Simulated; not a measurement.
Single-point calculation of Li3O

- system: Li3O (Fm-3m, 4 atoms in the cell)
- method: DFT PBE, scalar-relativistic, plane waves, PAW, spin-polarised

The structure was made by swapping elements on the sites of another compound; it need not be a known phase. It belongs to a series of runs on one base structure; here: anti-BiF3 (D0_3) type (Fm-3m, No. 225).

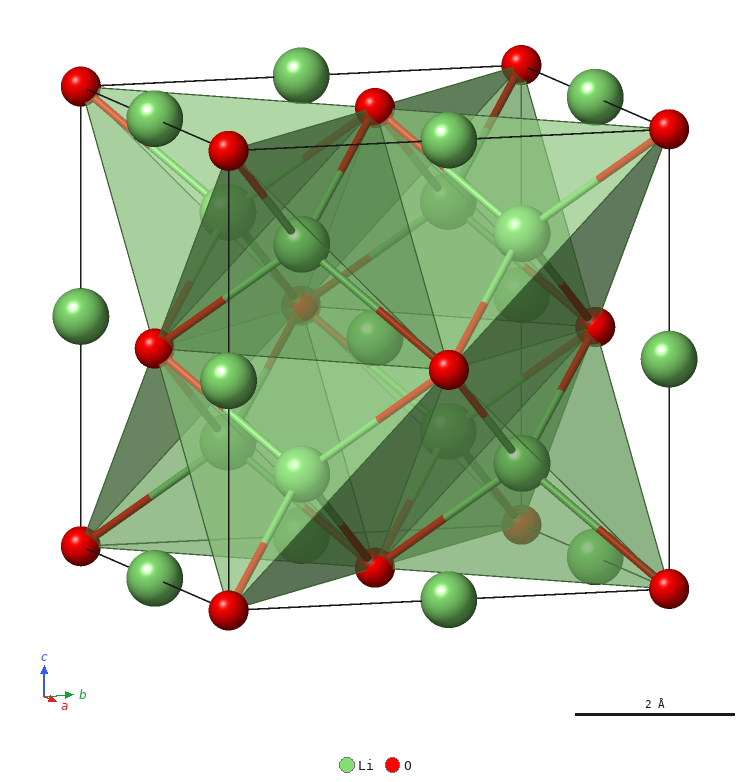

The structure as given in the input (polyhedral view of the cell 4 times as large as that of the calculation, set on its symmetry axes, seen slightly off an axis; polyhedra are completed across the faces of the cell).

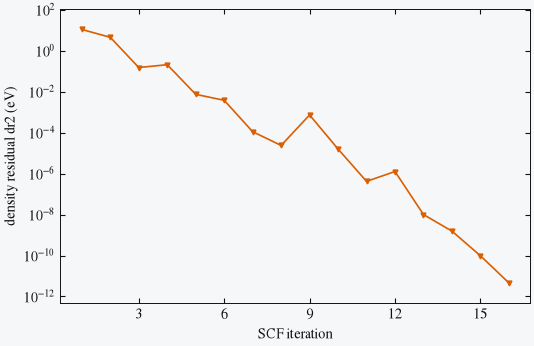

Convergence of the self-consistent field: density residual dr2 against the SCF iteration. The residual falls unevenly and jumps up by a factor of two or more 2 times on the way down.

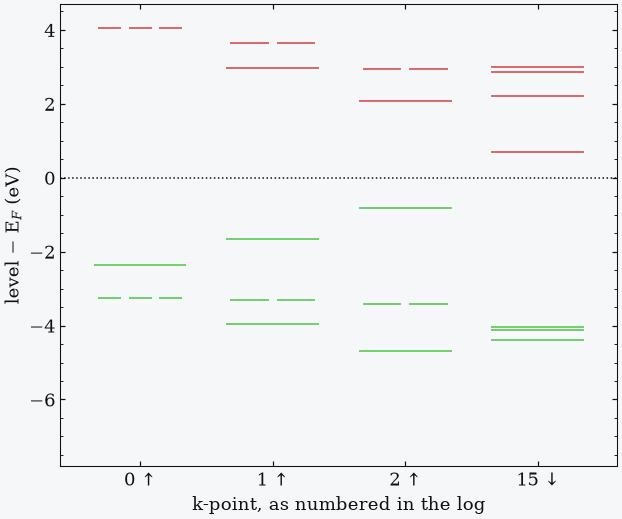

Kohn–Sham levels near the Fermi level (dotted) at the few k-points that the log prints; levels within 0.02 eV of each other stand side by side. The system is metallic on the full mesh.

The input that produced these results follows, with the program's output.

**Input file**
```yaml
crystal:
  lattice:
    - [0.0, 2.9270195216, 2.9270195216]
    - [2.9270195216, 0.0, 2.9270195216]
    - [2.9270195216, 2.9270195216, 0.0]
  atoms:
    - { symbol: Li, position: [0.5, 0.5, 0.5] }
    - { symbol: Li, position: [0.25, 0.25, 0.25] }
    - { symbol: Li, position: [0.75, 0.75, 0.75] }
    - { symbol: O, position: [0.0, 0.0, 0.0], spin: 1.0 }
basis:
  ecutwfc: 420
kpoints:
  mp_grid: { grid: [6, 6, 6] }
hamiltonian:
  xc: pbe
scf:
  occupations: { method: gaussian, width: 0.1 }
  lower_state_search: "off"
output:
  forces: true
  stress: true
  eigenvalues: true
  populations: true
magnetization:
  spin_polarized: true
```

Command:
```bash
dft run input.yaml --threads 1 --pin off --max-ram 2560MiB --backend cpu --events-out ev --progress --plain --runs-dir out
```

**What the program printed**
```
Engine: dft, x86_64-unknown-linux-gnu
Pseudopotentials: kind: paw
Pseudopotential: Li, paw, valence charge 3, recommended cutoff 420 eV (normal), Li.paw
Pseudopotential: O, paw, valence charge 6, recommended cutoff 420 eV (normal), O.paw
Functional definition: PBE
  parameter kappa = 0.804
  parameter beta = 0.06672455060314922
  exchange = pbe_x(kappa = kappa, mu = beta*pi^2/3)
  correlation = pbe_c(beta = beta)
Crystal: 4 atoms, lattice volume = 50.154 Å³
Basis set: ecut = 420 eV, 941 PW (Γ), exchange–correlation on 60×60×60 points (8 copies of the dense FFT grid, shifted against one another)
Bands: 12, of which v1, the nominal top of the filled ones, is band 8 counted from 1 (7 counted from 0)
Symmetry: 48 space group operations
Space group: Fm-3m (ITA 225), of the structure as read, at distance tolerance 3.7e-5 Å
Magnetic group: BNS 225.116 (UNI 1618), of the structure as read, at distance tolerance 3.7e-5 Å
k-points: 16 of 216
Non-local potential: Li, projectors of the file, l = 0: 3, l = 1: 2, l = 2: 1
Non-local potential: O, projectors of the file, l = 0: 2, l = 1: 2, l = 2: 1
PAW form: soft (Blöchl's): semilocal exchange-correlation on the pseudo side does not see the compensation charge
PAW one-centre angular grid: Li, 110 points (default); XC on 64 Gauss nodes
PAW one-centre angular grid: O, 110 points (default); XC on 64 Gauss nodes
Initial density: superposition of atomic densities (chi_scale 0.1, normalization cell, long waves kept (reshape's long-wave potential 0.02 eV rms))
Starting moments: Σ|m| = 1 μB on 1 of 4 sites
Initial wavefunctions: pseudopotential atomic-orbital guess
Functional: x = pbe(κ = 0.804, μ = 0.2195149727645171), c = pbe(β = 0.06672455060314922)
SCF iter   1: F=—  HF=-1182.548945 eV  |F-HF|=—  |Δ(HF+E_count)|=         —  Δρ=9.41e-2 (↑9.41e-2 ↓4.68e-2)  dr2=1.09e1  dr2_m=2.96e-1  M=0.354 μB ∫|m|=0.375 μB  β_m=0.30  ethr=3.10e-3  ⟨swp⟩=4.4  Hψ=1927  notcnv=0
preconditioner: auto → none  [insulator: Δε(μ)=0.118 eV  Ē_g=5.724 eV  σ=0.100 eV  W_gap=0.59  n_scr=14 (ndim 8)  ℏωp=13.9 eV  f_vac=0.000  D(μ)=1.62/eV (n_scr^D=14)  ε∞_Penn≈6.9]
SCF iter   2: F=—  HF=-1181.790017 eV  |F-HF|=—  |Δ(HF+E_count)|=   7.59e-1  Δρ=7.07e-2 (↑2.44e-2 ↓7.07e-2)  dr2=4.50e0  dr2_m=3.07e-1  M=0.210 μB ∫|m|=0.251 μB  β_m=0.30  ethr=3.10e-3  ⟨swp⟩=3.4  Hψ=1043  notcnv=0  defer=1
preconditioner: auto → Kerker (q_TF=auto, 2.231 Å⁻¹)  [metal: Δε(μ)=0.024 eV  Ē_g=7.682 eV  σ=0.100 eV  W_gap=0.13  n_scr=14 (ndim 8)  ℏωp=13.9 eV  f_vac=0.000  D(μ)=2.14/eV (n_scr^D=14)]
spin=Collinear: Kerker preconditioning applied to the charge; magnetization (m = ρ↑ − ρ↓) channel mixes plain (no charge-response kernel on spin).
SCF iter   3: F=—  HF=-1181.043961 eV  |F-HF|=—  |Δ(HF+E_count)|=   7.46e-1  Δρ=2.41e-2 (↑1.60e-2 ↓2.41e-2)  dr2=1.51e-1  dr2_m=1.47e-1  M=0.251 μB ∫|m|=0.263 μB  β_m=0.30  ethr=3.10e-3  ⟨swp⟩=2.0  Hψ=857  notcnv=0  defer=1
SCF iter   4: F=—  HF=-1181.110103 eV  |F-HF|=—  |Δ(HF+E_count)|=   6.61e-2  Δρ=2.42e-2 (↑2.42e-2 ↓5.73e-3)  dr2=2.07e-1  dr2_m=9.16e-2  M=0.247 μB ∫|m|=0.250 μB  β_m=0.30  ethr=1.00e-3  ⟨swp⟩=2.0  Hψ=890  notcnv=0  defer=4
SCF iter   5: F=—  HF=-1181.097976 eV  |F-HF|=—  |Δ(HF+E_count)|=   1.21e-2  Δρ=1.28e-2 (↑1.02e-2 ↓1.28e-2)  dr2=7.41e-3  dr2_m=6.06e-2  M=0.241 μB ∫|m|=0.244 μB  β_m=0.30  ethr=1.00e-3  ⟨swp⟩=2.2  Hψ=607  notcnv=0  defer=4
SCF iter   6: F=—  HF=-1181.111868 eV  |F-HF|=—  |Δ(HF+E_count)|=   1.39e-2  Δρ=1.01e-2 (↑8.22e-3 ↓1.01e-2)  dr2=3.78e-3  dr2_m=3.86e-2  M=0.246 μB ∫|m|=0.247 μB  β_m=0.30  ethr=4.94e-5  ⟨swp⟩=1.0  Hψ=556  notcnv=0  defer=4
SCF iter   7: F=—  HF=-1181.120663 eV  |F-HF|=—  |Δ(HF+E_count)|=   8.79e-3  Δρ=7.51e-3 (↑7.51e-3 ↓7.19e-3)  dr2=1.11e-4  dr2_m=2.48e-2  M=0.254 μB ∫|m|=0.254 μB  β_m=0.30  ethr=2.52e-5  ⟨swp⟩=1.6  Hψ=441  notcnv=0  defer=4
Mixer restart at iter 7: flushing history
spin-set hold released at iteration 7 (site moments contracting): the magnetisation degrees of freedom join the quasi-Newton model from the next iteration; the mixer history was flushed
SCF iter   8: F=—  HF=-1181.126565 eV  |F-HF|=—  |Δ(HF+E_count)|=   5.90e-3  Δρ=5.94e-3 (↑5.91e-3 ↓5.94e-3)  dr2=2.37e-5  dr2_m=1.61e-2  M=0.264 μB ∫|m|=0.264 μB  β_m=0.53  ethr=7.41e-7  ⟨swp⟩=2.0  Hψ=534  notcnv=0  defer=4
SCF iter   9: F=—  HF=-1181.139415 eV  |F-HF|=—  |Δ(HF+E_count)|=   1.28e-2  Δρ=2.03e-3 (↑2.03e-3 ↓8.62e-4)  dr2=7.28e-4  dr2_m=9.34e-4  M=0.316 μB ∫|m|=0.317 μB  β_m=0.57  ethr=1.58e-7  ⟨swp⟩=3.0  Hψ=809  notcnv=0  defer=4
SCF iter  10: F=—  HF=-1181.140956 eV  |F-HF|=—  |Δ(HF+E_count)|=   1.54e-3  Δρ=5.42e-4 (↑4.84e-4 ↓5.42e-4)  dr2=1.58e-5  dr2_m=1.18e-4  M=0.334 μB ∫|m|=0.336 μB  β_m=0.78  ethr=1.58e-7  ⟨swp⟩=2.3  Hψ=744  notcnv=0  defer=4
SCF iter  11: F=—  HF=-1181.141759 eV  |F-HF|=—  |Δ(HF+E_count)|=   8.03e-4  Δρ=2.78e-4 (↑2.78e-4 ↓2.68e-4)  dr2=4.18e-7  dr2_m=3.40e-5  M=0.351 μB ∫|m|=0.355 μB  β_m=0.89  ethr=1.06e-7  ⟨swp⟩=2.0  Hψ=646  notcnv=0  defer=4
SCF iter  12: F=—  HF=-1181.142123 eV  |F-HF|=—  |Δ(HF+E_count)|=   3.64e-4  Δρ=6.10e-5 (↑3.71e-5 ↓6.10e-5)  dr2=1.26e-6  dr2_m=9.88e-7  M=0.369 μB ∫|m|=0.375 μB  β_m=0.95  ethr=2.78e-9  ⟨swp⟩=3.1  Hψ=743  notcnv=0  defer=4
iter 13 did not close the SCF: its close was put off for a magnetic moment that had not settled (scf_convergence_deferred on its scf_iter line)
SCF iter  13: F=-1181.142135 eV  HF=-1181.142135 eV  |F-HF|=1.18e-8  |Δ(HF+E_count)|=   1.22e-5  Δρ=7.34e-6 (↑3.69e-6 ↓7.34e-6)  dr2=1.00e-8  dr2_m=1.26e-8  M=0.373 μB ∫|m|=0.379 μB  β_m=0.97  ethr=6.67e-10  ⟨swp⟩=3.7  Hψ=1932  notcnv=0
iter 14 did not close the SCF: its close was put off for a magnetic moment that had not settled (scf_convergence_deferred on its scf_iter line)
SCF iter  14: F=-1181.142135 eV  HF=-1181.142135 eV  |F-HF|=2.53e-10  |Δ(HF+E_count)|=   2.07e-8  Δρ=8.55e-7 (↑8.55e-7 ↓7.34e-7)  dr2=1.55e-9  dr2_m=9.79e-11  M=0.373 μB ∫|m|=0.379 μB  β_m=0.99  ethr=6.68e-11  ⟨swp⟩=1.6  Hψ=1091  notcnv=0
iter 15 did not close the SCF: its close was put off for a magnetic moment that had not settled (scf_convergence_deferred on its scf_iter line)
SCF iter  15: F=-1181.142135 eV  HF=-1181.142135 eV  |F-HF|=1.91e-11  |Δ(HF+E_count)|=  4.42e-10  Δρ=3.54e-7 (↑2.28e-7 ↓3.54e-7)  dr2=9.73e-11  dr2_m=2.74e-11  M=0.373 μB ∫|m|=0.379 μB  β_m=0.99  ethr=1.03e-11  ⟨swp⟩=1.0  Hψ=1009  notcnv=0
SCF iter  16: F=-1181.142135 eV  HF=-1181.142135 eV  |F-HF|=3.18e-12  |Δ(HF+E_count)|=  4.34e-11  Δρ=7.89e-8 (↑7.89e-8 ↓7.04e-8)  dr2=4.60e-12  dr2_m=1.97e-12  M=0.373 μB ∫|m|=0.379 μB  ethr=1.00e-12  ⟨swp⟩=1.0  Hψ=1000  notcnv=0
SCF 1 converged in 16 iterations: F = -1181.142135 eV  dr2 = 4.60e-12
  greatest PAW one-centre occupation: 1.000 electrons in one spin orbital (limit 2), on the Li atom at site 0 (counted from 0), in its partial waves of l = 0
SCF converged after 16 iterations
Magnetization: 0.3730 μB (7.6865 up, 7.3135 down)
Absolute magnetization: 0.3796 μB (∫|ρ↑−ρ↓|, with the PAW one-centre terms)
Spin contamination: 0.0015 ħ² per cell (⟨S²⟩ above its minimum at these occupations)
Per-site moments (μB) at R_I (Å): [(0.06891884949911288, 1.045635221019912), (0.04768131349362316, 1.045635221019912), (0.04768131349362309, 1.045635221019912), (0.0077824200843229965, 1.045635221019912)]
Free energy (F): -1181.142135 eV
Harris-Foulkes:  -1181.142135 eV  (|F-HF|=3.18e-12)
Internal energy: -1181.133632 eV  (E = F + TS)
E sigma→0 (E₀):  -1181.137884 eV
Entropy (-TS):   -0.008503 eV (-2.126 meV/atom)
Fermi energy:    3.882738 eV
--- Per-component energies (eV) ---
  E_band       = -286.957793
  E_kinetic    = 235.363859
  E_local      = -747.396915  (includes V_loc(G=0)·N_el)
  E_nonlocal   = -51.941656
  E_hartree    = 241.588117
  E_xc         = -105.117517
  E_vxc        = -134.435076  (∫ρ·V_xc dr)
  E_paw        = -219.489510  (= ΣΔE_a)
  E_vpaw       = -71.726558  (= ΣTr[D̂ρ^β])
  E_aug_tail   = 0.002313  (compensation charges beyond the density's cutoff)
  E_ewald      = -534.142322
  E_smearing   = -0.008503  (= −TS)
  E_closure    = -0.000000  (closes the sum)
  Σ components = -1181.142135   (vs F -1181.142135, Δ=0.00e0)
--- Forces (eV/Å), atoms counted from 1 ---
  atom   1  Li     0.00000000    -0.00000000    -0.00000000
  atom   2  Li    -0.00000000    -0.00000000    -0.00000000
  atom   3  Li     0.00000000    -0.00000000     0.00000000
  atom   4  O     -0.00000000     0.00000000     0.00000000
  max |Σ_I F_I| component: 4.63e-18 eV/Å
--- Stress (GPa, compression-positive) ---
       -3.758557       0.000000       0.000000
        0.000000      -3.758557      -0.000000
        0.000000      -0.000000      -3.758557
  P = ⅓ Tr σ = -3.7586 GPa (-37.586 kbar)
--- Band table (eV; the first three rows and the last of 32) ---
  k-point 0 ↑: bands = ["-44.2788", "-43.3898", "-43.3634", "-13.9425", "0.6157", "0.6157", "0.6157", "1.5232", "7.9316", "7.9316", "7.9316", "9.0161"]
  k-point 1 ↑: bands = ["-44.2779", "-43.3884", "-43.3653", "-13.9254", "-0.0637", "0.5650", "0.5650", "2.2308", "6.8390", "7.5307", "7.5307", "9.3397"]
  k-point 2 ↑: bands = ["-44.2763", "-43.3843", "-43.3707", "-13.8906", "-0.7991", "0.4735", "0.4735", "3.0762", "5.9479", "6.8199", "6.8199", "10.2029"]
  k-point 15 ↓: bands = ["-44.2082", "-43.3394", "-43.3344", "-13.8317", "-0.5053", "-0.2389", "-0.1429", "4.5789", "6.1042", "6.7569", "6.8922", "10.3104"]
--- Löwdin populations: 4 sites ---
  site symbol       q [e]    m [muB]
     0     Li      2.5465     0.1203
     1     Li      2.5237     0.0906
     2     Li      2.5237     0.0906
     3      O      7.1185     0.0175
  spilling = 0.019181 (of n_electrons = 15.000000)
```

**Key numbers**

| quantity | value |
| --- | --- |
| outcome | converged |
| space group (tolerance 0.01 Å) | Fm-3m (225) |
| electrons treated | 15 |
| free energy | −1181.1421 eV |
| Fermi energy | 3.883 eV |
| gap on the k-point mesh | none (metallic) |
| net moment of the cell | 0.37 μB |
| integrated absolute moment | 0.38 μB |
| pressure | −3.76 GPa |
| largest force (length of the vector) | under 0.001 eV/Å |
| hardware | 1 thread of Intel Xeon (Granite Rapids), 192 GiB of memory available, shared host |
| wall time | 1.4 s |
| peak memory | 0.33 GiB |
